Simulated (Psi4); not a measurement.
## Run report: CoCl$_{2}$, single-point calculation

System: CoCl$_{2}$, multiplicity 4.
Method: r2SCAN/def2-QZVPPD, UKS (Psi4 1.11).

The geometry comes from this level: GFN2-xTB.

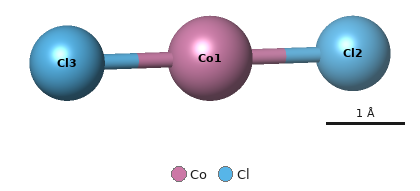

Figure 1. The structure (ball-and-stick view, seen at a tilt; atoms are numbered from 1 in the order of the input). Sticks mark near contacts.

## Summary

```csv
quantity,value
outcome,converged
total energy,−2303.291635 hartree
basis functions,258
⟨S²⟩,3.763
dipole moment,0.00 D
hardware,"1 thread of Intel Xeon @ 2.90GHz (Ice Lake), 16 GiB of memory available, shared host"
wall time,2.9 min
peak memory,1.2 GiB
```

## Input file (job.inp)
```
memory 1600 MB

molecule system {
  0 4
  Co     0.00032125     0.00018897     0.00043464
  Cl    -0.02828920    -0.03541347     3.67961802
  Cl     0.02794905     0.03522449    -3.68007155
  units au
  symmetry c1
}

set basis def2-QZVPPD
set reference uks
set puream true
set scf_type df
set dft_radial_points 99
set dft_spherical_points 590
set maxiter 150

E = energy("r2scan")
```

Run as:
```bash
psi4 -n 1 job.inp job.out
```

## What the program printed
```
Psi4 1.11 release

   => Loading Basis Set <=

    Name: DEF2-QZVPPD
    Role: ORBITAL
    Keyword: BASIS

         ---------------------------------------------------------
                                   SCF
                              UKS Reference
                        1 Threads,   1525 MiB Core
         ---------------------------------------------------------

  ==> Geometry <==

    Molecular point group: c1
    Full point group: Cs

    Geometry (in Bohr), charge = 0, multiplicity = 4:

       Center              X                  Y                   Z               Mass
    ------------   -----------------  -----------------  -----------------  -----------------
         CO          -0.000307829240     0.000358945295    -0.000000000000    58.933194290000
         CL           0.042350536787     3.679578522741     0.000000000000    34.968852682000
         CL          -0.041831750523    -3.680183455165    -0.000000000000    34.968852682000

  Running in c1 symmetry.

  Rotational constants: A = 5697962.62040  B =      0.06356  C =      0.06356 [cm^-1]
  Rotational constants: A = 170820621956.07751  B =   1905.36940  C =   1905.36938 [MHz]
  Nuclear repulsion =  288.713282683291482

  Charge       = 0
  Multiplicity = 4
  Electrons    = 61
  Nalpha       = 32
  Nbeta        = 29

  ==> Algorithm <==

  SCF Algorithm Type is DF.
  DIIS enabled.
  MOM disabled.
  Fractional occupation disabled.
  Guess Type is SAD.
  Energy threshold   = 1.00e-06
  Density threshold  = 1.00e-06
  Integral threshold = 1.00e-12

  ==> Primary Basis <==

  Basis Set: DEF2-QZVPPD
    Blend: DEF2-QZVPPD
    Number of shells: 78
    Number of basis functions: 258
    Number of Cartesian functions: 321
    Spherical Harmonics?: true
    Max angular momentum: 4

  ==> DFT Potential <==

   => LibXC <=

    Version 7.1.2

   => Composite Functional: R2SCAN <=

    r2SCAN Meta-GGA XC Functional  (0.1021/acs.jpclett.0c02405)

    Deriv               =              1
    GGA                 =           TRUE
    Meta                =           TRUE

    Exchange Hybrid     =          FALSE
    MP2 Hybrid          =          FALSE

   => Exchange Functionals <=

    1.0000   XC_MGGA_X_R2SCAN

   => Correlation Functionals <=

    1.0000   XC_MGGA_C_R2SCAN

   => LibXC Density Thresholds  <==

    XC_MGGA_C_R2SCAN:  1.00E-15
    XC_MGGA_X_R2SCAN:  1.00E-11

   => Molecular Quadrature <=

    Radial Scheme          =       TREUTLER
    Pruning Scheme         =           NONE
    Nuclear Scheme         =       TREUTLER

    Blocking Scheme        =         OCTREE
    BS radius alpha        =              1
    Pruning alpha          =              1
    Radial Points          =             99
    Spherical Points       =            590
    Total Points           =         169496
    Total Blocks           =           1432
    Max Points             =            256
    Max Functions          =            239
    Weights Tolerance      =       1.00E-15

   => Loading Basis Set <=

    Name: (DEF2-QZVPPD AUX)
    Role: JKFIT
    Keyword: DF_BASIS_SCF

  ==> Integral Setup <==

  DFHelper Memory: AOs need 0.265 GiB; user supplied 0.265 GiB.
  SCF_SUBTYPE=INCORE selected. In-core MEM_DF algorithm will be used.
  Using in-core AOs.

  ==> MemDFJK: Density-Fitted J/K Matrices <==

    J tasked:                   Yes
    K tasked:                    No
    wK tasked:                   No
    Memory [MiB]:               271
    Algorithm:                 Core
    Schwarz Cutoff:           1E-12
    Mask sparsity (%):       5.5766
    Fitting Condition:        1E-10

   => Auxiliary Basis Set <=

  Basis Set: (DEF2-QZVPPD AUX)
    Blend: DEF2-UNIVERSAL-JKFIT
    Number of shells: 134
    Number of basis functions: 520
    Number of Cartesian functions: 687
    Spherical Harmonics?: true
    Max angular momentum: 6

  Cached 33.4% of DFT collocation blocks in 0.685 [GiB].

  Minimum eigenvalue in the overlap matrix is 6.0728482220E-05.
  Reciprocal condition number of the overlap matrix is 8.7131947558E-06.
    Using symmetric orthogonalization.

  ==> Pre-Iterations <==

  SCF Guess: Superposition of Atomic Densities via on-the-fly atomic UHF (no occupation information).

   -------------------------
    Irrep   Nso     Nmo
   -------------------------
     A        258     258
   -------------------------
    Total     258     258
   -------------------------

  ==> Iterations <==

                           Total Energy        Delta E     RMS |[F,P]|

   @DF-UKS iter SAD: -2302.40273845707588   -2.30240e+03   0.00000e+00
   @DF-UKS iter   1: -2296.05321002046367    6.34953e+00   2.07849e-02 ADIIS/DIIS
   @DF-UKS iter   2: -2205.34258960958277    9.07106e+01   3.14242e-02 ADIIS/DIIS
   @DF-UKS iter   3: -2297.75876001228653   -9.24162e+01   1.57166e-02 ADIIS/DIIS
   @DF-UKS iter   4: -2302.02261743117651   -4.26386e+00   9.67753e-03 ADIIS/DIIS
   @DF-UKS iter   5: -2303.09258309776806   -1.06997e+00   3.57207e-03 ADIIS/DIIS
   @DF-UKS iter   6: -2303.23639549620657   -1.43812e-01   1.63244e-03 ADIIS/DIIS
   @DF-UKS iter   7: -2303.25842325366375   -2.20278e-02   9.88566e-04 ADIIS/DIIS
   @DF-UKS iter   8: -2303.28892923138756   -3.05060e-02   2.50940e-04 ADIIS/DIIS
   @DF-UKS iter   9: -2303.29129280100642   -2.36357e-03   7.72427e-05 DIIS
   @DF-UKS iter  10: -2303.29143521640253   -1.42415e-04   5.55561e-05 DIIS
   @DF-UKS iter  11: -2303.29147937500647   -4.41586e-05   5.61885e-05 DIIS
   @DF-UKS iter  12: -2303.29156765413427   -8.82791e-05   1.35370e-05 DIIS
   @DF-UKS iter  13: -2303.29161185408066   -4.41999e-05   9.14473e-06 DIIS
   @DF-UKS iter  14: -2303.29163405129248   -2.21972e-05   3.68817e-06 DIIS
   @DF-UKS iter  15: -2303.29163525220247   -1.20091e-06   7.33293e-07 DIIS
   @DF-UKS iter  16: -2303.29163536569922   -1.13497e-07   3.83685e-07 DIIS
  Energy and wave function converged.

  ==> Post-Iterations <==

   Electrons on quadrature grid:
      Nalpha   =   32.0000000364 ; deviation = 3.641e-08
      Nbeta    =   29.0000000172 ; deviation = 1.719e-08
      Ntotal   =   61.0000000536 ; deviation = 5.360e-08

   @Spin Contamination Metric:   1.251555129E-02
   @S^2 Expected:                3.750000000E+00
   @S^2 Observed:                3.762515551E+00
   @S   Expected:                1.500000000E+00
   @S   Observed:                1.500000000E+00

    Orbital Energies [Eh]
    ---------------------

    Alpha Occupied:

       1A   -277.140655     2A   -101.202497     3A   -101.202415
       4A    -32.820982     5A    -28.434591     6A    -28.434590
       7A    -28.429522     8A     -9.380001     9A     -9.379911
      10A     -7.118981    11A     -7.118981    12A     -7.118891
      13A     -7.118891    14A     -7.118571    15A     -7.118484
      16A     -3.854821    17A     -2.525823    18A     -2.525821
      19A     -2.524166    20A     -0.808371    21A     -0.790654
      22A     -0.443388    23A     -0.421675    24A     -0.421675
      25A     -0.392474    26A     -0.349442    27A     -0.341619
      28A     -0.336934    29A     -0.336934    30A     -0.291984
      31A     -0.290078    32A     -0.290078

    Alpha Virtual:

      33A     -0.026771    34A     -0.006953    35A     -0.006952
      36A      0.028047    37A      0.046880    38A      0.051039
      39A      0.051039    40A      0.062923    41A      0.062923
      42A      0.067268    43A      0.085036    44A      0.103116
      45A      0.104820    46A      0.124060    47A      0.124061
      48A      0.150826    49A      0.153048    50A      0.165264
      51A      0.165484    52A      0.205320    53A      0.207313
      54A      0.207314    55A      0.211008    56A      0.219238
      57A      0.219238    58A      0.229487    59A      0.229487
      60A      0.256102    61A      0.256434    62A      0.287381
      63A      0.304130    64A      0.413311    65A      0.413311
      66A      0.418082    67A      0.420474    68A      0.431464
      69A      0.431682    70A      0.433989    71A      0.433989
      72A      0.434834    73A      0.434835    74A      0.437672
      75A      0.438874    76A      0.487783    77A      0.499898
      78A      0.510579    79A      0.510579    80A      0.535970
      81A      0.535970    82A      0.549253    83A      0.552348
      84A      0.569521    85A      0.569521    86A      0.579765
      87A      0.691120    88A      0.708483    89A      0.710473
      90A      0.785257    91A      0.785258    92A      0.792644
      93A      1.010936    94A      1.045372    95A      1.045372
      96A      1.087182    97A      1.113758    98A      1.290999
      99A      1.291000   100A      1.292623   101A      1.296382
     102A      1.296383   103A      1.309109   104A      1.309109
     105A      1.320677   106A      1.320771   107A      1.342174
     108A      1.342657   109A      1.351089   110A      1.351089
     111A      1.360687   112A      1.360688   113A      1.393195
     114A      1.393906   115A      1.422121   116A      1.446514
     117A      1.446515   118A      1.503621   119A      1.557252
     120A      1.599053   121A      1.599053   122A      1.602609
     123A      1.619127   124A      1.625152   125A      1.625152
     126A      1.655180   127A      1.656539   128A      1.873855
     129A      1.875233   130A      1.941771   131A      1.941771
     132A      1.983301   133A      1.983301   134A      2.001773
     135A      2.011589   136A      2.066691   137A      2.066692
     138A      2.343242   139A      2.343657   140A      2.566045
     141A      2.566045   142A      2.668044   143A      2.680338
     144A      3.141716   145A      3.286042   146A      3.429317
     147A      3.429484   148A      3.431919   149A      3.432229
     150A      3.489180   151A      3.489181   152A      3.513243
     153A      3.513244   154A      3.607549   155A      3.608723
     156A      3.626274   157A      3.626274   158A      3.641842
     159A      3.641842   160A      3.641953   161A      3.641953
     162A      3.645248   163A      3.645248   164A      3.716644
     165A      3.717823   166A      3.741161   167A      3.741161
     168A      3.742376   169A      3.747544   170A      3.926372
     171A      3.939023   172A      3.939023   173A      3.963563
     174A      3.963563   175A      3.972379   176A      3.972380
     177A      3.996490   178A      3.996778   179A      4.099583
     180A      4.144254   181A      4.144254   182A      4.191074
     183A      4.191531   184A      4.200122   185A      4.200123
     186A      4.315341   187A      4.457188   188A      4.457189
     189A      4.731873   190A      4.745783   191A      4.783632
     192A      4.868971   193A      4.868971   194A      4.896131
     195A      4.896131   196A      5.045195   197A      5.107630
     198A      5.459768   199A      5.581827   200A      5.581827
     201A      5.589082   202A      5.592068   203A      5.723508
     204A      5.739291   205A      5.798560   206A      5.798560
     207A      5.848557   208A      5.877895   209A      6.299508
     210A      6.299509   211A      6.380992   212A      6.380992
     213A      6.771168   214A      7.052902   215A      8.953405
     216A      9.140998   217A     10.731637   218A     10.731647
     219A     10.733009   220A     10.733024   221A     10.820736
     222A     10.820736   223A     10.823927   224A     10.823928
     225A     11.110289   226A     11.133611   227A     11.364774
     228A     17.797017   229A     17.805682   230A     17.805683
     231A     17.835221   232A     18.075082   233A     18.075082
     234A     18.374997   235A     19.437120   236A     19.437120
     237A     19.459917   238A     19.462203   239A     19.464910
     240A     19.494939   241A     19.643104   242A     19.643105
     243A     19.956500   244A     29.165720   245A     29.404390
     246A     37.931344   247A     41.749880   248A     41.749880
     249A     41.751114   250A     41.751114   251A     41.800918
     252A     41.816440   253A     99.180491   254A     99.408443
     255A    127.085524   256A    526.649778   257A    527.028431
     258A    804.044871

    Beta Occupied:

       1A   -277.139995     2A   -101.200302     3A   -101.200222
       4A    -32.753146     5A    -28.382392     6A    -28.382392
       7A    -28.380115     8A     -9.378945     9A     -9.378856
      10A     -7.117761    11A     -7.117675    12A     -7.115917
      13A     -7.115917    14A     -7.115830    15A     -7.115830
      16A     -3.699765    17A     -2.383884    18A     -2.370625
      19A     -2.370625    20A     -0.797335    21A     -0.779247
      22A     -0.420612    23A     -0.346029    24A     -0.346029
      25A     -0.344290    26A     -0.324018    27A     -0.324018
      28A     -0.296125    29A     -0.253307

    Beta Virtual:

      30A     -0.193876    31A     -0.186116    32A     -0.186115
      33A     -0.015954    34A     -0.000101    35A     -0.000100
      36A      0.029338    37A      0.051366    38A      0.052947
      39A      0.052947    40A      0.063178    41A      0.063178
      42A      0.074407    43A      0.085983    44A      0.109135
      45A      0.112408    46A      0.127517    47A      0.127517
      48A      0.156752    49A      0.157004    50A      0.170478
      51A      0.170731    52A      0.213057    53A      0.214608
      54A      0.216213    55A      0.216214    56A      0.226502
      57A      0.226502    58A      0.234377    59A      0.234377
      60A      0.262152    61A      0.263577    62A      0.295613
      63A      0.311780    64A      0.420212    65A      0.420212
      66A      0.425450    67A      0.431528    68A      0.437816
      69A      0.437926    70A      0.444982    71A      0.444982
      72A      0.446049    73A      0.447396    74A      0.447764
      75A      0.447764    76A      0.496951    77A      0.509013
      78A      0.523325    79A      0.523326    80A      0.541936
      81A      0.541936    82A      0.565553    83A      0.575974
      84A      0.583180    85A      0.583180    86A      0.586720
      87A      0.708558    88A      0.723836    89A      0.726164
      90A      0.801295    91A      0.805212    92A      0.805212
      93A      1.034123    94A      1.057294    95A      1.057294
      96A      1.110459    97A      1.139050    98A      1.304049
      99A      1.305987   100A      1.305987   101A      1.320348
     102A      1.320348   103A      1.328411   104A      1.328411
     105A      1.336625   106A      1.336733   107A      1.357930
     108A      1.358604   109A      1.369149   110A      1.369149
     111A      1.371986   112A      1.371986   113A      1.406896
     114A      1.407312   115A      1.434499   116A      1.459133
     117A      1.459133   118A      1.518076   119A      1.574304
     120A      1.639933   121A      1.639933   122A      1.653648
     123A      1.675391   124A      1.675744   125A      1.675744
     126A      1.679310   127A      1.685676   128A      1.897546
     129A      1.907895   130A      1.981614   131A      1.981614
     132A      2.037550   133A      2.037551   134A      2.071480
     135A      2.087010   136A      2.111645   137A      2.111645
     138A      2.362329   139A      2.385206   140A      2.605130
     141A      2.605131   142A      2.704266   143A      2.708434
     144A      3.172754   145A      3.323154   146A      3.444737
     147A      3.444836   148A      3.446528   149A      3.446827
     150A      3.501757   151A      3.501757   152A      3.527464
     153A      3.527464   154A      3.624429   155A      3.626793
     156A      3.646885   157A      3.646885   158A      3.665443
     159A      3.665443   160A      3.672723   161A      3.672724
     162A      3.672805   163A      3.672806   164A      3.736363
     165A      3.738706   166A      3.762874   167A      3.762874
     168A      3.765394   169A      3.775858   170A      3.958880
     171A      3.965543   172A      3.965543   173A      3.990883
     174A      3.990883   175A      3.991719   176A      3.991720
     177A      4.012605   178A      4.012843   179A      4.108444
     180A      4.167487   181A      4.167488   182A      4.210480
     183A      4.210947   184A      4.213810   185A      4.213810
     186A      4.336446   187A      4.472092   188A      4.472092
     189A      4.759505   190A      4.835935   191A      4.891692
     192A      4.891692   193A      4.904264   194A      5.027752
     195A      5.027754   196A      5.067452   197A      5.131333
     198A      5.486923   199A      5.650224   200A      5.670060
     201A      5.676225   202A      5.676225   203A      5.813796
     204A      5.822252   205A      5.907988   206A      5.907988
     207A      5.985098   208A      6.030750   209A      6.368404
     210A      6.368404   211A      6.478525   212A      6.478526
     213A      6.854294   214A      7.119491   215A      8.963560
     216A      9.149605   217A     10.742308   218A     10.742313
     219A     10.743646   220A     10.743652   221A     10.827051
     222A     10.827051   223A     10.830258   224A     10.830258
     225A     11.115493   226A     11.172432   227A     11.448695
     228A     17.949731   229A     17.949731   230A     17.999943
     231A     18.090311   232A     18.228919   233A     18.228920
     234A     18.491220   235A     19.572454   236A     19.605946
     237A     19.624258   238A     19.624259   239A     19.633544
     240A     19.666123   241A     19.775071   242A     19.775071
     243A     20.083136   244A     29.171200   245A     29.409904
     246A     38.030836   247A     41.755726   248A     41.755726
     249A     41.756978   250A     41.756978   251A     41.802897
     252A     41.818538   253A     99.184364   254A     99.412315
     255A    127.130871   256A    526.649850   257A    527.028505
     258A    804.057798

    Final Occupation by Irrep:
              A
    DOCC [    29 ]
    SOCC [     3 ]
    NA   [    32 ]
    NB   [    29 ]

  @DF-UKS Final Energy: -2303.29163536569922

   => Energetics <=

    Nuclear Repulsion Energy =            288.7132826832914816
    One-Electron Energy =               -3761.2851030920437552
    Two-Electron Energy =                1285.1435911574931197
    DFT Exchange-Correlation Energy =    -115.8634061144396554
    Empirical Dispersion Energy =           0.0000000000000000
    VV10 Nonlocal Energy =                  0.0000000000000000
    Total Energy =                      -2303.2916353656992214

  UHF NO Occupations:
  HONO-2 :   30  A 1.0000000
  HONO-1 :   31  A 1.0000000
  HONO-0 :   32  A 1.0000000
  LUNO+0 :   33  A 0.0025272
  LUNO+1 :   34  A 0.0009574
  LUNO+2 :   35  A 0.0009573
  LUNO+3 :   36  A 0.0006661

Computation Completed

Properties will be evaluated at   0.000000,   0.000000,   0.000000 [a0]

Properties computed using the SCF density matrix

 Multipole Moments:

 ------------------------------------------------------------------------------------
     Multipole            Electronic (a.u.)      Nuclear  (a.u.)        Total (a.u.)
 ------------------------------------------------------------------------------------

 L = 1.  Multiply by 2.5417464519 to convert [e a0] to [Debye]
 Dipole X            :         -0.0007497            0.0005080           -0.0002417
 Dipole Y            :          0.0018716           -0.0005923            0.0012792
 Dipole Z            :         -0.0000019            0.0000000           -0.0000019
 Magnitude           :                                                    0.0013019

 ------------------------------------------------------------------------------------

	total time  =        169 seconds =       2.82 minutes

    Psi4 run time: 0:02:49.08
```
